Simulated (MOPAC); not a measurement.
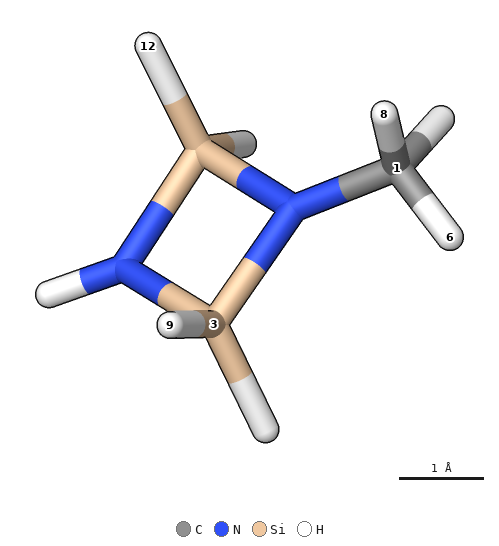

The structure as given in the input (stick view, seen at a tilt; atoms are numbered from 1 in the order of the input). Bond lengths as drawn: C–H 1.09 to 1.10 Å, C–N 1.43 Å, H–N 1.00 Å, H–Si 1.46 Å and N–Si 1.74 Å.

## Geometry relaxation of CH8N2Si2 (part 1 of 2)

The run: geometry relaxation of CH8N2Si2. Method and program: PM6-DH2X, closed shell, dispersion DH2X (MOPAC 23.2.5).

The geometry comes from this level: GFN2-xTB.

### Input file (calc.mop)
```
PM6-DH2X SINGLET CYCLES=200 GNORM=0.2 THREADS=1 AUX(PRECISION=6)
CH8N2Si2 optimise

C     -1.075070 +1     0.960130 +1     1.183190 +1
N     -0.284620 +1     0.177120 +1     0.280450 +1
Si    -0.302740 +1     0.057550 +1    -1.458490 +1
N      1.069690 +1    -0.975900 +1    -1.186270 +1
Si     1.130230 +1    -0.806140 +1     0.543940 +1
H     -2.091350 +1     1.067030 +1     0.799300 +1
H     -1.123580 +1     0.475660 +1     2.160270 +1
H     -0.661580 +1     1.966670 +1     1.326620 +1
H      0.012310 +1     1.291120 +1    -2.178500 +1
H     -1.493380 +1    -0.610340 +1    -1.980410 +1
H      1.653960 +1    -1.482860 +1    -1.823390 +1
H      2.311380 +1    -0.094640 +1     1.031980 +1
H      0.854740 +1    -2.025400 +1     1.301300 +1
```

Run as:
```bash
mopac calc.mop
```

### Log
```
MOPAC v23.2.5
PM6-DH2X CALCULATION RESULTS

 *  PM6-DH2X   - CORRECT DISPERSION, HALOGEN AND HYDROGEN BOND TERMS USING PM6-DH2X
 *  SINGLET    - SPIN STATE DEFINED AS A SINGLET
 *  THREADS=1  - MULTI-THREADING NOT USED
 *  CYCLES=    - DO A MAXIMUM OF 200 STEPS
 *  GNORM      - EXIT WHEN GRADIENT NORM DROPS BELOW 0.200
 *  AUX        - OUTPUT AUXILIARY INFORMATION
PM6-DH2X SINGLET CYCLES=200 GNORM=0.2 THREADS=1 AUX(PRECISION=6)
 CH8N2Si2 optimise

   ATOM   CHEMICAL          X               Y               Z
  NUMBER   SYMBOL      (ANGSTROMS)     (ANGSTROMS)     (ANGSTROMS)

     1       C         -1.07507000  *   0.96013000  *   1.18319000  *
     2       N         -0.28462000  *   0.17712000  *   0.28045000  *
     3      Si         -0.30274000  *   0.05755000  *  -1.45849000  *
     4       N          1.06969000  *  -0.97590000  *  -1.18627000  *
     5      Si          1.13023000  *  -0.80614000  *   0.54394000  *
     6       H         -2.09135000  *   1.06703000  *   0.79930000  *
     7       H         -1.12358000  *   0.47566000  *   2.16027000  *
     8       H         -0.66158000  *   1.96667000  *   1.32662000  *
     9       H          0.01231000  *   1.29112000  *  -2.17850000  *
    10       H         -1.49338000  *  -0.61034000  *  -1.98041000  *
    11       H          1.65396000  *  -1.48286000  *  -1.82339000  *
    12       H          2.31138000  *  -0.09464000  *   1.03198000  *
    13       H          0.85474000  *  -2.02540000  *   1.30130000  *

          CARTESIAN COORDINATES

    NO.       ATOM           X           Y           Z

     1         C         -1.0751      0.9601      1.1832
     2         N         -0.2846      0.1771      0.2805
     3        Si         -0.3027      0.0576     -1.4585
     4         N          1.0697     -0.9759     -1.1863
     5        Si          1.1302     -0.8061      0.5439
     6         H         -2.0913      1.0670      0.7993
     7         H         -1.1236      0.4757      2.1603
     8         H         -0.6616      1.9667      1.3266
     9         H          0.0123      1.2911     -2.1785
    10         H         -1.4934     -0.6103     -1.9804
    11         H          1.6540     -1.4829     -1.8234
    12         H          2.3114     -0.0946      1.0320
    13         H          0.8547     -2.0254      1.3013

           Empirical Formula: C H8 N2 Si2  =    13 atoms

      MOLECULAR POINT GROUP   :   Cs

 SINGLET STATE CALCULATION

      RHF CALCULATION, NO. OF DOUBLY OCCUPIED LEVELS = 15

          Geometry optimization using EF

          *********************************************
          *                                           *
          *                 WARNING                   *
          *                                           *
          *********************************************

          Dispersion parameters missing for Silicon

          *********************************************
          *                                           *
          *              END OF WARNING               *
          *                                           *
          *********************************************

          DIAGONAL MATRIX USED AS START HESSIAN
```

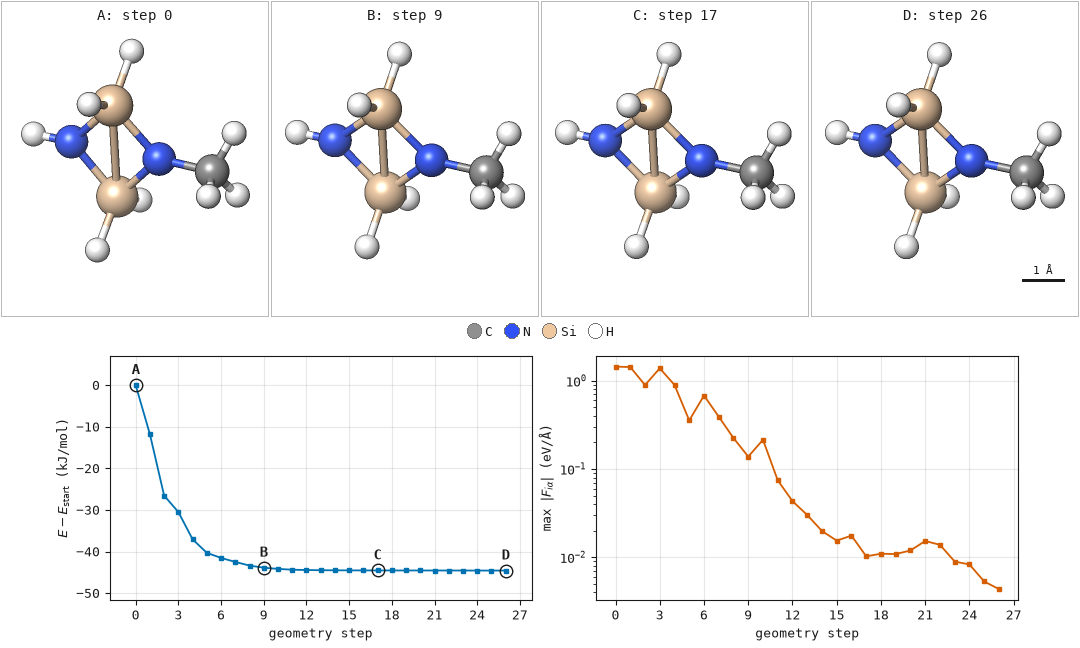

Frames of the relaxation (ball-and-stick view, seen at a tilt) above the curves, on which the letters mark them (steps are counted from 0).

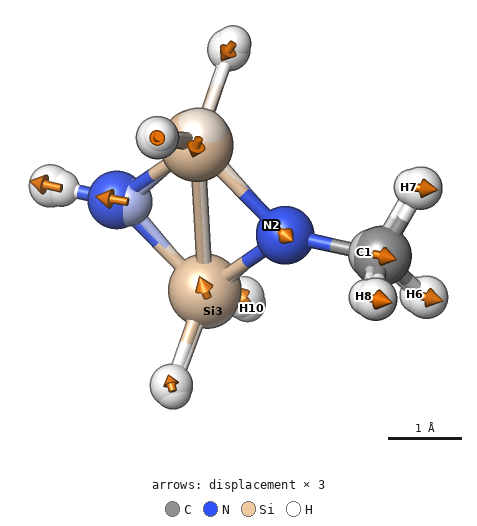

Start (faint) and end (solid) with the displacements as orange arrows, magnified 3 times (ball-and-stick view, seen at a tilt). The two geometries are laid on each other by the best rigid fit. The largest moves after the best rigid fit, 0.17 Å, are those of N4 and H11. Largest moves by element: H 0.17 Å, N 0.16 Å, C 0.12 Å, Si 0.12 Å. Distances before and after: Si3–Si5 2.609 → 2.386 Å, C1–N2 1.433 → 1.467 Å, C1–H6 1.092 → 1.106 Å, C1–H8 1.098 → 1.107 Å. Among the angles that change: Si3–N4–Si5 97.2° → 86.1°, N2–Si5–N4 82.9° → 93.9°, C1–N2–Si3 131.3° → 137.0°. After 26 geometry steps the energy has fallen by 44.6 kJ/mol. The largest force component goes from 1.4 to 0.0043 eV/Å. (Atoms are counted from 1 in the order of the input.)

```
 CYCLE:     1 TIME:   0.008 TIME LEFT:  2.00D  GRAD.:    68.225 HEAT: -37.62596
 CYCLE:     2 TIME:   0.016 TIME LEFT:  2.00D  GRAD.:    70.729 HEAT: -40.44639
 CYCLE:     3 TIME:   0.008 TIME LEFT:  2.00D  GRAD.:    46.897 HEAT: -43.97208
 CYCLE:     4 TIME:   0.008 TIME LEFT:  2.00D  GRAD.:    66.752 HEAT: -44.91518
 CYCLE:     5 TIME:   0.016 TIME LEFT:  2.00D  GRAD.:    48.765 HEAT: -46.48313
 CYCLE:     6 TIME:   0.008 TIME LEFT:  2.00D  GRAD.:    22.002 HEAT: -47.25838
 CYCLE:     7 TIME:   0.008 TIME LEFT:  2.00D  GRAD.:    24.210 HEAT: -47.55372
 CYCLE:     8 TIME:   0.016 TIME LEFT:  2.00D  GRAD.:    20.153 HEAT: -47.78234
 CYCLE:     9 TIME:   0.008 TIME LEFT:  2.00D  GRAD.:    11.180 HEAT: -47.99117
 CYCLE:    10 TIME:   0.000 TIME LEFT:  2.00D  GRAD.:     8.544 HEAT: -48.11459
 CYCLE:    11 TIME:   0.008 TIME LEFT:  2.00D  GRAD.:     8.678 HEAT: -48.18234
 CYCLE:    12 TIME:   0.008 TIME LEFT:  2.00D  GRAD.:     4.535 HEAT: -48.22897
 CYCLE:    13 TIME:   0.008 TIME LEFT:  2.00D  GRAD.:     2.743 HEAT: -48.24743
 CYCLE:    14 TIME:   0.008 TIME LEFT:  2.00D  GRAD.:     1.529 HEAT: -48.25864
 CYCLE:    15 TIME:   0.008 TIME LEFT:  2.00D  GRAD.:     1.156 HEAT: -48.26383
 CYCLE:    16 TIME:   0.008 TIME LEFT:  2.00D  GRAD.:     0.903 HEAT: -48.26750
 CYCLE:    17 TIME:   0.008 TIME LEFT:  2.00D  GRAD.:     0.798 HEAT: -48.27061
 CYCLE:    18 TIME:   0.008 TIME LEFT:  2.00D  GRAD.:     0.586 HEAT: -48.27187
 CYCLE:    19 TIME:   0.008 TIME LEFT:  2.00D  GRAD.:     0.534 HEAT: -48.27247
 CYCLE:    20 TIME:   0.008 TIME LEFT:  2.00D  GRAD.:     0.512 HEAT: -48.27310
 CYCLE:    21 TIME:   0.000 TIME LEFT:  2.00D  GRAD.:     0.517 HEAT: -48.27379
 CYCLE:    22 TIME:   0.008 TIME LEFT:  2.00D  GRAD.:     0.556 HEAT: -48.27462
 CYCLE:    23 TIME:   0.008 TIME LEFT:  2.00D  GRAD.:     0.584 HEAT: -48.27557
 CYCLE:    24 TIME:   0.008 TIME LEFT:  2.00D  GRAD.:     0.535 HEAT: -48.27657
 CYCLE:    25 TIME:   0.008 TIME LEFT:  2.00D  GRAD.:     0.403 HEAT: -48.27764
 CYCLE:    26 TIME:   0.008 TIME LEFT:  2.00D  GRAD.:     0.279 HEAT: -48.27786
 CYCLE:    27 TIME:   0.008 TIME LEFT:  2.00D  GRAD.:     0.200 HEAT: -48.27795

     GRADIENT =  0.19972 IS LESS THAN CUTOFF =  0.20000

 -------------------------------------------------------------------------------
 PM6-DH2X SINGLET CYCLES=200 GNORM=0.2 THREADS=1 AUX(PRECISION=6)
 CH8N2Si2 optimise

     GEOMETRY OPTIMISED USING EIGENVECTOR FOLLOWING (EF).
     SCF FIELD WAS ACHIEVED

                              PM6-DH2X CALCULATION

          FINAL HEAT OF FORMATION =        -48.27795 KCAL/MOL =    -201.99496 KJ/MOL

          COSMO AREA              =        143.92 SQUARE ANGSTROMS
          COSMO VOLUME            =        141.62 CUBIC ANGSTROMS

          GRADIENT NORM           =          0.19972          =       0.05539 PER ATOM
          IONIZATION POTENTIAL    =          9.427006 EV
          HOMO LUMO ENERGIES (EV) =         -9.427  0.314
          NO. OF FILLED LEVELS    =         15
          MOLECULAR WEIGHT        =        104.2586         POINT GROUP:  Cs

          MOLECULAR DIMENSIONS (Angstroms)

            Atom       Atom       Distance
            H    11    H     6     5.52758
            H    13    H     9     4.69231
            H    12    H    10     4.04147

          SCF CALCULATIONS        =         32

          WALL-CLOCK TIME         =      0.234 SECONDS
          COMPUTATION TIME        =      0.197 SECONDS

   ATOM   CHEMICAL          X               Y               Z
  NUMBER   SYMBOL      (ANGSTROMS)     (ANGSTROMS)     (ANGSTROMS)

     1       C         -1.15152062  *   1.02457692  *   1.26670122  *
     2       N         -0.31251615  *   0.26193728  *   0.33638557  *
     3      Si         -0.22763182  *   0.00078305  *  -1.39116438  *
     4       N          1.16295826  *  -1.05078899  *  -1.28563027  *
     5      Si          1.08324175  *  -0.78789672  *   0.43921972  *
     6       H         -2.18306410  *   1.12810775  *   0.88171471  *
     7       H         -1.21446922  *   0.52300928  *   2.25017634  *
     8       H         -0.74110745  *   2.04012976  *   1.42491465  *
     9       H          0.02950930  *   1.21258512  *  -2.15340656  *
    10       H         -1.40310681  *  -0.65907341  *  -1.93734539  *
    11       H          1.74053524  *  -1.57142264  *  -1.92399210  *
    12       H          2.26786004  *  -0.13462455  *   0.97357038  *
    13       H          0.83812034  *  -2.00760106  *   1.19252920  *

                             CARTESIAN COORDINATES

   1    C       -1.151520622     1.024576918     1.266701218
   2    N       -0.312516152     0.261937277     0.336385574
   3   Si       -0.227631819     0.000783050    -1.391164376
   4    N        1.162958256    -1.050788993    -1.285630272
   5   Si        1.083241748    -0.787896715     0.439219724
   6    H       -2.183064097     1.128107749     0.881714714
   7    H       -1.214469223     0.523009278     2.250176340
   8    H       -0.741107455     2.040129763     1.424914653
   9    H        0.029509296     1.212585120    -2.153406563
  10    H       -1.403106806    -0.659073411    -1.937345391
  11    H        1.740535237    -1.571422635    -1.923992105
  12    H        2.267860040    -0.134624551     0.973570377
  13    H        0.838120343    -2.007601064     1.192529203

           Empirical Formula: C H8 N2 Si2  =    13 atoms

      MOLECULAR POINT GROUP   :   Cs

                  EIGENVALUES
 -30.81685 -29.39000 -23.76808 -18.40256 -17.56076 -14.92455 -14.69171 -14.51574
 -13.33876 -12.24604 -11.66888 -10.74662 -10.59483  -9.92767  -9.42701   0.31410
   0.47680   0.59816   0.85558   0.94094   1.31791   1.58331   2.35669   2.43955
   2.71909   2.86051   3.47631   3.61362   4.81441   4.91911   5.08776   5.18014
   5.37060   5.52881   5.58582   5.73962   6.35352   7.17810

              NET ATOMIC CHARGES AND DIPOLE CONTRIBUTIONS

  ATOM NO.   TYPE          CHARGE      No. of ELECS.   s-Pop       p-Pop       d-Pop
    1          C          -0.217527        4.2175     1.07492     3.14261
    2          N          -0.525747        5.5257     1.51552     4.01023
    3         Si           0.348398        3.6516     1.07479     1.47020     1.10662
    4          N          -0.636262        5.6363     1.50457     4.13169
    5         Si           0.348629        3.6514     1.07480     1.47030     1.10627
    6          H           0.137630        0.8624     0.86237
    7          H           0.137601        0.8624     0.86240
    8          H           0.136921        0.8631     0.86308
    9          H          -0.002440        1.0024     1.00244
   10          H          -0.002525        1.0025     1.00253
   11          H           0.280283        0.7197     0.71972
   12          H          -0.002451        1.0025     1.00245
   13          H          -0.002509        1.0025     1.00251
 DIPOLE           X         Y         Z       TOTAL
 POINT-CHG.    -0.539     0.498     0.603     0.950
 HYBRID         0.187    -0.180    -0.212     0.335
 SUM           -0.352     0.319     0.391     0.615

          ATOMIC ORBITAL ELECTRON POPULATIONS

     Atom    s        px        py        pz      x^2-y^2     xz        z^2       yz        xy
    1  C   1.07492   1.04951   1.06482   1.02828
    2  N   1.51552   1.34531   1.41611   1.24880
    3 Si   1.07479   0.49470   0.57167   0.40383   0.25550   0.18911   0.17164   0.29606   0.19431
    4  N   1.50457   1.38547   1.45458   1.29165
    5 Si   1.07480   0.50227   0.57609   0.39194   0.26609   0.18304   0.17577   0.28761   0.19375
    6  H   0.86237
    7  H   0.86240
    8  H   0.86308
    9  H   1.00244
   10  H   1.00253
   11  H   0.71972
   12  H   1.00245
   13  H   1.00251

 *                    *
 * JOB ENDED NORMALLY *
 *                    *

 TOTAL JOB TIME:             0.24 SECONDS

 == MOPAC DONE ==
```

### Trajectory as extended XYZ (Å, eV, eV/Å), 17 of the 27 frames kept, from step=0 to step=26
```
13
Properties=species:S:1:pos:R:3:forces:R:3 step=0 energy=-1.63162
C    -1.0751    0.9601    1.1832   -0.6502   0.6456   0.7450
N    -0.2846    0.1771    0.2804   -0.1901   0.4777   0.3419
Si   -0.3027    0.0575   -1.4585    0.2921  -0.2945   0.4442
N     1.0697   -0.9759   -1.1863    1.3607  -1.0986  -1.4477
Si    1.1302   -0.8061    0.5439   -0.3622   0.0989  -0.4772
H    -2.0913    1.0670    0.7993   -0.5582   0.1510   0.0469
H    -1.1236    0.4757    2.1603   -0.2077  -0.0639   0.5346
H    -0.6616    1.9667    1.3266    0.0751   0.3445   0.0962
H     0.0123    1.2911   -2.1785   -0.1427  -0.1320  -0.0202
H    -1.4934   -0.6103   -1.9804    0.1029   0.1390  -0.1017
H     1.6540   -1.4829   -1.8234    0.1923  -0.1966  -0.2216
H     2.3114   -0.0946    1.0320   -0.0891  -0.1643   0.0581
H     0.8547   -2.0254    1.3013    0.1770   0.0933   0.0016
13
Properties=species:S:1:pos:R:3:forces:R:3 step=2 energy=-1.90681
C    -1.1205    0.9971    1.2347    0.1438  -0.1276   0.0844
N    -0.3017    0.2142    0.3200   -0.0024   0.0758  -0.3871
Si   -0.2695    0.0265   -1.4305   -0.0480   0.1643   0.2993
N     1.1240   -1.0192   -1.2310    0.2219  -0.2541  -0.7934
Si    1.1050   -0.7955    0.4825    0.2731  -0.1038   0.8950
H    -2.1238    1.0778    0.7984   -0.4002   0.2084   0.3125
H    -1.1421    0.4732    2.2128   -0.2878   0.3031   0.0811
H    -0.6652    1.9953    1.3388   -0.1952   0.2460   0.2763
H     0.0080    1.2776   -2.1742   -0.0599  -0.4002   0.2001
H    -1.4822   -0.5998   -1.9952    0.3568   0.0956   0.1243
H     1.6812   -1.5150   -1.8806    0.3771  -0.3358  -0.3400
H     2.3016   -0.1045    1.0506   -0.4910  -0.2927  -0.3298
H     0.8604   -2.0144    1.3046    0.1116   0.4210  -0.4227
```
